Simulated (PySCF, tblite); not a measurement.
# C4H13NSeSi: geometry, infrared bands and NMR shifts

Aim: predict the infrared bands and NMR shifts of C4H13NSeSi (`CC[Se][Si@@H](N)CC`).

Computed with tblite 0.8.0 and PySCF 2.14.0, with density-fitted response routines of our own, on a single molecule in the gas phase. Atoms are numbered from 0 throughout.

## Step 1: The molecule as given

20 atoms, charge 0, multiplicity 1; geometry from: force field or distance geometry start.

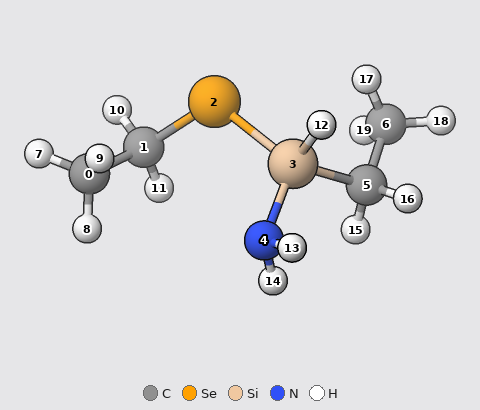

As it starts; carbon grey, selenium orange, silicon light orange, nitrogen blue, hydrogen white, atoms numbered; sticks join atoms by distance.

## Step 2: Relaxing the molecule with GFN2-xTB

What the job is given:

```
{"job": {"kind": "relax", "xc": "GFN2-xTB", "basis": "xTB"}, "charge": 0, "multiplicity": 1}
C      3.243500     0.240000    -0.697500
C      2.188700     1.013600     0.097700
Se     0.569100     1.314700    -0.836800
Si    -0.876000    -0.386200    -0.967800
N     -0.139600    -2.002600    -1.049500
C     -2.144900    -0.439800     0.419300
C     -2.633400     0.957600     0.699500
H      4.197900     0.823900    -0.764900
H      3.473900    -0.683900    -0.133100
H      2.892200     0.046500    -1.718000
H      2.657200     2.011600     0.280300
H      2.082600     0.548400     1.100900
H     -1.670600    -0.222600    -2.192200
H     -0.754500    -2.572200    -1.694100
H     -0.125800    -2.473900    -0.131500
H     -1.728600    -0.947400     1.313400
H     -2.981100    -1.062600     0.042200
H     -2.448300     1.586600    -0.178000
H     -3.725800     0.921900     0.861600
H     -2.081700     1.337100     1.603500
```

Launch:

```console
$ OMP_NUM_THREADS=1 python probes_run.py task.json out
```

One launch serves the whole session: the jobs run in the order shown.

What it wrote:

```text
step      E/eV     max force
  0    -626.24779    2.237
  1    -626.50013    0.966
  2    -626.59480    0.595
  3    -626.62875    0.543
  4    -626.67950    0.570
  5    -626.70287    0.453
  6    -626.72344    0.302
  7    -626.73580    0.248
  8    -626.74786    0.297
  9    -626.76066    0.304
 10    -626.77410    0.217
 11    -626.78539    0.207
 12    -626.79438    0.224
 13    -626.80169    0.217
 14    -626.80815    0.194
 15    -626.81416    0.148
 16    -626.81981    0.155
 17    -626.82521    0.175
 18    -626.83037    0.178
 19    -626.83567    0.161
 20    -626.84209    0.192
 21    -626.84971    0.227
 22    -626.85740    0.187
 23    -626.86489    0.207
 24    -626.87300    0.215
 25    -626.88197    0.254
 26    -626.89121    0.202
 27    -626.89949    0.223
 28    -626.90591    0.167
 29    -626.91195    0.184
 30    -626.91942    0.232
 31    -626.92789    0.274
 32    -626.93661    0.293
 33    -626.94409    0.305
 34    -626.95130    0.252
 35    -626.95779    0.192
 36    -626.96502    0.169
 37    -626.96876    0.175
 38    -626.97511    0.163
 39    -626.98041    0.138
 40    -626.98394    0.107
 41    -626.98712    0.138
 42    -626.99015    0.150
 43    -626.99269    0.125
 44    -626.99444    0.106
 45    -626.99577    0.078
 46    -626.99696    0.074
 47    -626.99822    0.078
 48    -626.99994    0.111
 49    -627.00199    0.111
 50    -627.00419    0.113
 51    -627.00618    0.098
 52    -627.00793    0.090
 53    -627.00962    0.117
 54    -627.01132    0.108
 55    -627.01280    0.075
 56    -627.01384    0.065
 57    -627.01456    0.051
 58    -627.01521    0.054
 59    -627.01587    0.070
 60    -627.01649    0.063
 61    -627.01697    0.042
 62    -627.01733    0.040
 63    -627.01768    0.038
 64    -627.01806    0.052
 65    -627.01845    0.048
 66    -627.01882    0.054
 67    -627.01921    0.066
 68    -627.01977    0.075
 69    -627.02064    0.109
 70    -627.02188    0.109
 71    -627.02309    0.088
 72    -627.02401    0.115
 73    -627.02508    0.086
 74    -627.02673    0.118
 75    -627.02927    0.117
 76    -627.03138    0.108
 77    -627.03359    0.119
 78    -627.03104    0.465
 79    -627.03837    0.161
 80    -627.04080    0.121
 81    -627.04643    0.277
 82    -627.04829    0.234
 83    -627.04959    0.146
 84    -627.05168    0.096
 85    -627.05343    0.128
 86    -627.05478    0.125
 87    -627.05615    0.134
 88    -627.05781    0.137
 89    -627.06312    0.152
 90    -627.06529    0.120
 91    -627.06753    0.097
 92    -627.06962    0.146
 93    -627.07126    0.138
 94    -627.07488    0.129
 95    -627.07785    0.165
 96    -627.07903    0.206
 97    -627.08196    0.154
 98    -627.08404    0.142
 99    -627.08890    0.134
100    -627.09135    0.135
101    -627.09563    0.195
102    -627.10120    0.231
103    -627.10865    0.277
104    -627.11689    0.180
105    -627.12385    0.212
106    -627.13085    0.237
107    -627.13602    0.223
108    -627.14169    0.132
109    -627.14503    0.137
110    -627.14682    0.096
111    -627.14781    0.082
112    -627.14890    0.142
113    -627.15019    0.087
114    -627.15156    0.071
115    -627.15219    0.071
116    -627.15347    0.061
117    -627.15455    0.073
118    -627.15558    0.068
119    -627.15654    0.069
120    -627.15771    0.085
121    -627.15919    0.096
122    -627.16090    0.123
123    -627.16274    0.136
124    -627.16423    0.117
125    -627.16584    0.115
126    -627.16733    0.094
127    -627.16923    0.102
128    -627.17032    0.113
129    -627.17142    0.093
130    -627.17216    0.103
131    -627.17269    0.057
132    -627.17321    0.050
133    -627.17371    0.067
134    -627.17403    0.055
135    -627.17449    0.039
136    -627.17495    0.065
137    -627.17563    0.084
138    -627.17643    0.079
139    -627.17712    0.046
140    -627.17756    0.048
141    -627.17793    0.045
142    -627.17828    0.039
143    -627.17858    0.045
144    -627.17885    0.050
145    -627.17915    0.045
146    -627.17951    0.047
147    -627.18000    0.045
148    -627.18044    0.048
149    -627.18085    0.059
150    -627.18142    0.069
151    -627.18236    0.074
152    -627.18337    0.102
153    -627.18501    0.170
154    -627.18664    0.141
155    -627.19018    0.105
156    -627.19177    0.087
157    -627.19501    0.155
158    -627.19741    0.159
159    -627.19974    0.119
160    -627.20228    0.073
161    -627.20381    0.084
162    -627.20539    0.083
163    -627.20670    0.094
164    -627.20822    0.096
165    -627.20938    0.150
166    -627.21039    0.164
167    -627.21167    0.105
168    -627.21300    0.107
169    -627.21543    0.147
170    -627.21645    0.092
171    -627.21758    0.122
172    -627.21902    0.150
173    -627.22043    0.094
174    -627.22166    0.136
175    -627.22293    0.167
176    -627.22423    0.082
177    -627.22578    0.109
178    -627.22761    0.101
179    -627.22960    0.114
180    -627.23155    0.099
181    -627.23304    0.100
182    -627.23446    0.087
183    -627.23508    0.103
184    -627.23546    0.135
185    -627.23629    0.124
186    -627.23670    0.114
187    -627.23768    0.056
188    -627.23861    0.067
189    -627.23952    0.063
190    -627.24025    0.066
191    -627.24115    0.086
192    -627.24243    0.083
193    -627.24391    0.124
194    -627.24497    0.110
195    -627.24624    0.062
196    -627.24733    0.069
197    -627.24869    0.081
198    -627.25009    0.111
199    -627.25155    0.132
200    -627.25297    0.128
201    -627.25415    0.087
202    -627.25500    0.047
203    -627.25550    0.058
204    -627.25596    0.070
205    -627.25651    0.050
206    -627.25698    0.041
207    -627.25738    0.045
208    -627.25776    0.040
209    -627.25815    0.055
210    -627.25863    0.079
211    -627.25935    0.087
212    -627.26039    0.097
213    -627.26158    0.080
214    -627.26300    0.101
215    -627.26430    0.095
216    -627.26593    0.177
217    -627.26767    0.116
218    -627.26933    0.080
219    -627.27075    0.091
220    -627.27210    0.087
221    -627.27198    0.296
222    -627.27438    0.080
223    -627.27516    0.051
224    -627.27580    0.070
225    -627.27634    0.074
226    -627.27681    0.067
227    -627.27711    0.053
228    -627.27732    0.040
229    -627.27748    0.022
230    -627.27762    0.031
231    -627.27776    0.034
232    -627.27792    0.037
233    -627.27810    0.031
234    -627.27831    0.027
235    -627.27852    0.024
236    -627.27866    0.024
237    -627.27876    0.022
238    -627.27887    0.025
239    -627.27902    0.029
240    -627.27924    0.032
241    -627.27951    0.036
242    -627.27977    0.042
243    -627.27999    0.038
244    -627.28017    0.034
245    -627.28034    0.026
246    -627.28046    0.025
247    -627.28054    0.020
248    -627.28057    0.011
249    -627.28059    0.008
```

The steps of the relaxation: (not every step is listed)

| step | energy from step 0 (eV) | largest force (eV/Å) |
| --- | --- | --- |
| 0 | 0.0000 | 2.2373 |
| 1 | -0.2523 | 0.9663 |
| 2 | -0.3470 | 0.5949 |
| 3 | -0.3810 | 0.5426 |
| 4 | -0.4317 | 0.5701 |
| 5 | -0.4551 | 0.4533 |
| 6 | -0.4756 | 0.3017 |
| 7 | -0.4880 | 0.2482 |
| 8 | -0.5001 | 0.2974 |
| 31 | -0.6801 | 0.2742 |
| 54 | -0.7635 | 0.1083 |
| 77 | -0.7858 | 0.1185 |
| 100 | -0.8436 | 0.1351 |
| 123 | -0.9149 | 0.1364 |
| 146 | -0.9317 | 0.0470 |
| 169 | -0.9676 | 0.1474 |
| 192 | -0.9946 | 0.0835 |
| 215 | -1.0165 | 0.0954 |
| 238 | -1.0311 | 0.0252 |
| 244 | -1.0324 | 0.0342 |
| 245 | -1.0326 | 0.0258 |
| 246 | -1.0327 | 0.0255 |
| 247 | -1.0327 | 0.0203 |
| 248 | -1.0328 | 0.0112 |
| 249 | -1.0328 | 0.0081 |

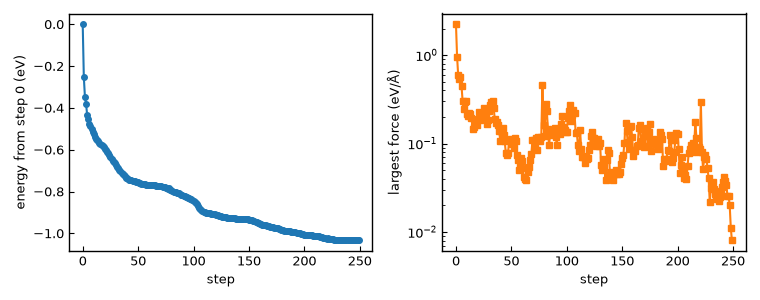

Energy and force, step by step.

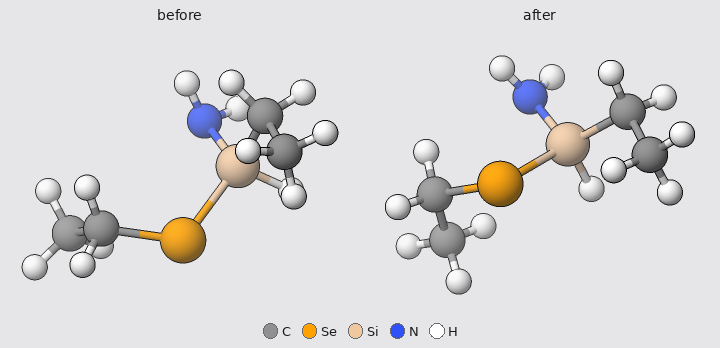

Before and after, at one scale.

Close pairs (by a distance rule), those that changed most:

| bond | before (Å) | after (Å) | change (Å) |
| --- | --- | --- | --- |
| C1–Se2 | 1.894 | 1.972 | +0.078 |
| Se2–Si3 | 2.236 | 2.293 | +0.058 |
| N4–H13 | 1.057 | 1.007 | -0.051 |
| Si3–N4 | 1.778 | 1.727 | -0.051 |
| C6–H19 | 1.125 | 1.091 | -0.034 |
| C0–H7 | 1.121 | 1.088 | -0.033 |
| Si3–C5 | 1.881 | 1.908 | +0.027 |
| C1–H10 | 1.118 | 1.091 | -0.027 |

The end geometry stands in the next job.

## Step 3: Vibrational analysis with GFN2-xTB

What the job is given:

```
{"job": {"kind": "ir", "xc": "GFN2-xTB", "basis": "xTB"}, "charge": 0, "multiplicity": 1}
C      2.804244     0.550112    -1.208810
C      2.479446     0.336226     0.253281
Se     0.693900     1.010697     0.747420
Si    -0.602577    -0.457917    -0.445060
N      0.157356    -2.003095    -0.307666
C     -2.371687    -0.290061     0.248624
C     -2.838134     1.158139     0.309657
H      2.716478     1.602503    -1.471217
H      3.824968     0.226634    -1.408829
H      2.127774    -0.024878    -1.837605
H      3.172616     0.879266     0.896918
H      2.502536    -0.721447     0.513129
H     -0.560967    -0.149800    -1.879187
H     -0.230790    -2.775896    -0.822628
H      0.444550    -2.315544     0.607110
H     -2.417719    -0.718817     1.252074
H     -3.056645    -0.868962    -0.372338
H     -2.881021     1.590076    -0.687837
H     -3.826083     1.233146     0.760732
H     -2.143395     1.750295     0.907185
```

What it wrote:

```text
mode    cm-1     km/mol
  1      26.6      0.48
  2      52.2      0.47
  3      66.1      0.38
  4     104.0      0.71
  5     131.5      3.12
  6     170.7      2.23
  7     187.0      6.08
  8     194.4     15.60
  9     237.5      0.65
 10     256.5      5.69
 11     275.9      0.11
 12     299.8      5.12
 13     352.6     31.38
 14     526.1    168.39
 15     537.4      4.43
 16     609.3    193.00
 17     665.0     51.05
 18     694.3    157.17
 19     743.5     80.16
 20     760.8      6.76
 21     812.9    187.80
 22     891.1    147.81
 23     979.7     30.78
 24    1003.8      0.47
 25    1008.0      9.79
 26    1019.6      8.47
 27    1076.9      1.08
 28    1079.3     12.70
 29    1226.5      1.13
 30    1236.7     54.10
 31    1239.1      4.34
 32    1285.2      7.83
 33    1402.7      6.36
 34    1418.5      0.91
 35    1436.5      0.14
 36    1477.3      0.96
 37    1488.0      4.89
 38    1494.2      1.79
 39    1501.3      2.25
 40    1507.1      3.48
 41    1511.5     54.82
 42    2201.4    276.70
 43    2962.3     40.56
 44    2973.6     11.06
 45    2979.1     21.89
 46    2981.4     16.40
 47    2994.0     77.98
 48    3011.4     48.33
 49    3017.8     44.22
 50    3030.9     19.15
 51    3031.7     35.00
 52    3035.4     19.02
 53    3461.6      7.44
 54    3503.5      2.07
```

Which atoms move in the most intense modes:

| cm⁻¹ | km/mol | atoms |
| --- | --- | --- |
| 526 | 168.4 | H13 38 %, H14 37 %, N4 21 % |
| 609 | 193.0 | H12 88 % |
| 694 | 157.2 | C5 36 %, Si3 33 % |
| 744 | 80.2 | H16 23 %, H15 22 %, H12 17 %, C5 15 % |
| 813 | 187.8 | H13 38 %, H14 34 %, N4 12 % |
| 891 | 147.8 | N4 47 %, Si3 40 % |
| 2201 | 276.7 | H12 97 % |
| 2994 | 78.0 | H19 83 % |

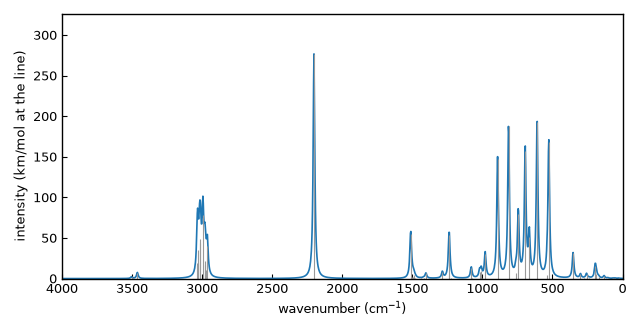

The infrared spectrum from these modes, unscaled. Lines are broadened to a width of 14 cm⁻¹ (Lorentzian).

## Step 4: NMR shieldings: PBE0/pcSseg-1

Settings changed since step 3:

```diff
@@ -1,2 +1,2 @@
-{"job": {"kind": "ir", "xc": "GFN2-xTB", "basis": "xTB"}, "charge": 0, "multiplicity": 1}
+{"job": {"kind": "nmr", "xc": "PBE0", "basis": "pcSseg-1"}, "charge": 0, "multiplicity": 1}
 C      2.804244     0.550112    -1.208810
```

Level: GIAO PBE0/pcSseg-1 NMR shielding, non-relativistic, gas phase.

What it wrote:

```text
coarse grid: 71720 points
cycle   1  E = -2905.0748045861  dE = -5.869e-01  |g| = 8.315e-01  |ddm| = 3.967e+00
cycle   2  E = -2905.0565233303  dE =  1.828e-02  |g| = 7.131e-01  |ddm| = 9.629e-01
cycle   3  E = -2905.1467794534  dE = -9.026e-02  |g| = 1.669e-01  |ddm| = 6.287e-01
cycle   4  E = -2905.1526672252  dE = -5.888e-03  |g| = 3.897e-02  |ddm| = 1.733e-01
cycle   5  E = -2905.1530064880  dE = -3.393e-04  |g| = 1.246e-02  |ddm| = 4.780e-02
cycle   6  E = -2905.1530406652  dE = -3.418e-05  |g| = 1.527e-03  |ddm| = 1.082e-02
cycle   7  E = -2905.1530411226  dE = -4.574e-07  |g| = 8.036e-04  |ddm| = 2.519e-03
final grid: 150664 points
cycle   8  E = -2905.1530235029  dE =  9.069e-08  |g| = 1.086e-03  |ddm| = 2.927e-03
cycle   9  E = -2905.1530231809  dE =  3.220e-07  |g| = 1.524e-03  |ddm| = 2.704e-03
cycle  10  E = -2905.1530238264  dE = -6.455e-07  |g| = 1.039e-04  |ddm| = 1.566e-03
cycle  11  E = -2905.1530238289  dE = -2.500e-09  |g| = 8.865e-06  |ddm| = 1.004e-04
cycle  12  E = -2905.1530238289  dE = -1.364e-11  |g| = 4.092e-06  |ddm| = 1.366e-05
converged SCF energy = -2905.1530238289

GIAO shielding tensors (ppm)
atom      isotropic    diamagn.    paramagn.     s11        s22        s33       span
  0 C      166.489     247.289     -80.800    147.528    164.312    187.626     40.098
  1 C      161.376     248.576     -87.200    140.869    163.933    179.327     38.458
  2 Se    1913.623    3005.155   -1091.532   1565.601   1767.329   2407.938    842.336
  3 Si     345.897     881.024    -535.127    302.596    359.628    375.466     72.870
  4 N      247.610     318.990     -71.380    211.120    259.552    272.159     61.039
  5 C      169.774     255.872     -86.098    160.572    168.073    180.678     20.106
  6 C      177.890     247.502     -69.612    170.257    177.592    185.822     15.566
  7 H       30.349      29.683       0.666     25.874     28.909     36.264     10.389
  8 H       30.332      26.914       3.418     25.028     26.631     39.336     14.308
  9 H       29.958      30.461      -0.503     24.302     31.196     34.377     10.076
 10 H       29.447      30.706      -1.258     22.348     27.789     38.206     15.858
 11 H       28.600      32.076      -3.476     22.326     28.095     35.377     13.051
 12 H       26.130      30.966      -4.836     23.109     24.357     30.925      7.816
 13 H       31.317      30.971       0.345     23.779     26.223     43.948     20.168
 14 H       31.412      33.053      -1.641     24.360     29.030     40.845     16.485
 15 H       30.921      32.777      -1.856     27.206     29.422     36.134      8.929
 16 H       30.786      31.028      -0.242     25.954     29.218     37.187     11.233
 17 H       30.884      29.933       0.950     26.756     28.713     37.182     10.426
 18 H       30.514      27.472       3.042     25.125     27.546     38.871     13.746
 19 H       30.922      31.517      -0.595     24.078     33.334     35.354     11.276
```

Wall time 81 s (1 thread of Arm Neoverse N1, shared host); peak memory 1.1 GiB.

The references, computed at this level on geometries of the same kind, shield at (ppm): ¹H TMS 31.72, ¹³C TMS 186.9, ²⁹Si TMS 349.2, ¹⁵N NH3 267.7, ⁷⁷Se Me2Se 1758. Their shielding less the atom's gives the shift. The references are single molecules in the gas phase, so shifts against H2O, NH3, PH3, H3PO4 or CFCl3 are not on the usual liquid scales and can be off by tens of ppm. Atoms listed in one row are averaged.

| atoms | environment | σ (ppm) | δ (ppm) |
| --- | --- | --- | --- |
| C1 | sp3 CH2 bonded to Se | 161.4 | 25.5 |
| C0 | methyl carbon | 166.5 | 20.4 |
| C5 | sp3 CH2 bonded to Si | 169.8 | 17.2 |
| C6 | methyl carbon | 177.9 | 9.0 |
| H12 | hydrogen on a silicon bonded to C, N, Se | 26.13 | 5.59 |
| H11 | hydrogen on an sp3 CH2 bonded to Se | 28.60 | 3.12 |
| H10 | hydrogen on an sp3 CH2 bonded to Se | 29.45 | 2.27 |
| H7, H8, H9 | hydrogen on a methyl carbon | 30.21 | 1.50 |
| H17, H18, H19 | hydrogen on a methyl carbon | 30.77 | 0.94 |
| H16 | hydrogen on an sp3 CH2 bonded to Si | 30.79 | 0.93 |
| H15 | hydrogen on an sp3 CH2 bonded to Si | 30.92 | 0.80 |
| H13, H14 | hydrogen on a nitrogen bonded to Si | 31.36 | 0.35 |
| Se2 | selenium bonded to C, Si | 1914 | -155 |
| Si3 | silicon bonded to C, N, Se, H | 345.9 | 3.3 |
| N4 | nitrogen bonded to Si, 2 H | 247.6 | 20.1 |

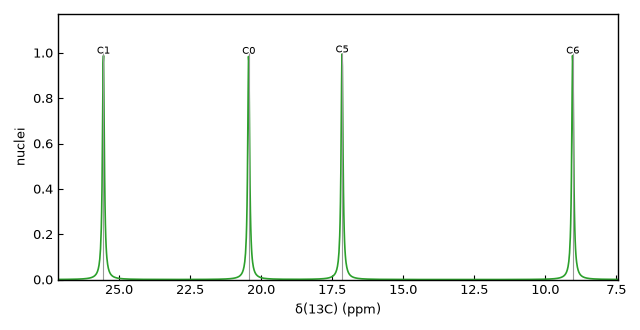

¹³C lines at the computed shifts, without couplings. Lines are broadened to a width of 0.08 ppm (Lorentzian).

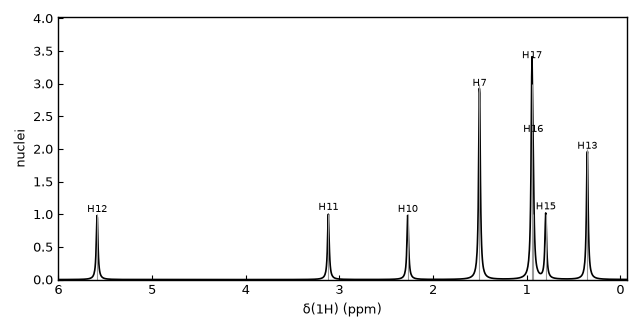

¹H lines at the computed shifts, without couplings. Lines are broadened to a width of 0.02 ppm (Lorentzian).

The run also stored atomic charges by several schemes (e):

| atoms | Mulliken | IAO | Hirshfeld | ESP fit |
| --- | --- | --- | --- | --- |
| C0 | -0.26 | -0.41 | -0.12 | -0.33 |
| C1 | -0.31 | -0.34 | -0.08 | 0.05 |
| Se2 | -0.42 | -0.16 | -0.07 | -0.33 |
| Si3 | 0.89 | 0.90 | 0.35 | 0.32 |
| N4 | -0.64 | -0.84 | -0.31 | -0.84 |
| C5 | -0.57 | -0.55 | -0.16 | -0.03 |
| C6 | -0.30 | -0.41 | -0.12 | -0.31 |

Hirshfeld charges:

C0 -0.12; C1 -0.08; Se2 -0.07; Si3 0.35; N4 -0.31; C5 -0.16; C6 -0.12; H7 0.04; H8 0.04; H9 0.04; H10 0.04; H11 0.03; H12 -0.09; H13 0.12; H14 0.11; H15 0.04; H16 0.04; H17 0.04; H18 0.04; H19 0.03

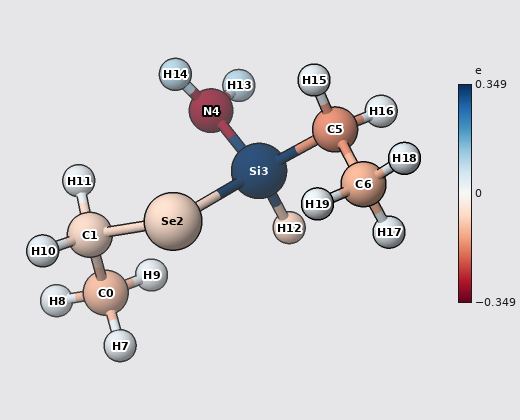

Hirshfeld charges, as colours on the atoms.

Mayer bond orders: C0–C1 1.03, C1–Se2 1.02, Se2–Si3 0.93, Si3–N4 1.01, Si3–C5 0.89, C5–C6 1.05.

## Step 5: Summary of results

```
                                                              quantity                                               value
                             strongest single infrared mode (GFN2-xTB)                               2201 cm⁻¹, 277 km/mol
                                          zero-point energy (GFN2-xTB)                                      103.2 kcal/mol
                                ¹³C shifts against TMS (PBE0/pcSseg-1)                           25.5, 20.4, 17.2, 9.0 ppm
¹H shifts against TMS (PBE0/pcSseg-1, means over atoms taken as alike)  5.59, 3.12, 2.27, 1.50, 0.94, 0.93, 0.80, 0.35 ppm
                             ⁷⁷Se shifts against Me2Se (PBE0/pcSseg-1)                                            -155 ppm
                               ²⁹Si shifts against TMS (PBE0/pcSseg-1)                                             3.3 ppm
                                ¹⁵N shifts against NH3 (PBE0/pcSseg-1)                                            20.1 ppm
```

In words: Over 249 steps the energy fell by 1.033 eV; of the close pairs, C1–Se2 changed most, 1.894 to 1.972 Å. No mode is imaginary among the 54: a minimum at this level. The strongest single mode, at 2201 cm⁻¹, moves mainly H12. Unscaled tight-binding wavenumbers are off by several per cent, some by more. Its intensities can rank the bands wrongly. At PBE0/pcSseg-1: The largest span, 842 ppm, is at Se2, where the paramagnetic term is -1092 ppm. Spin-orbit coupling is left out, which matters for shieldings and couplings at and beside the heavy atoms.
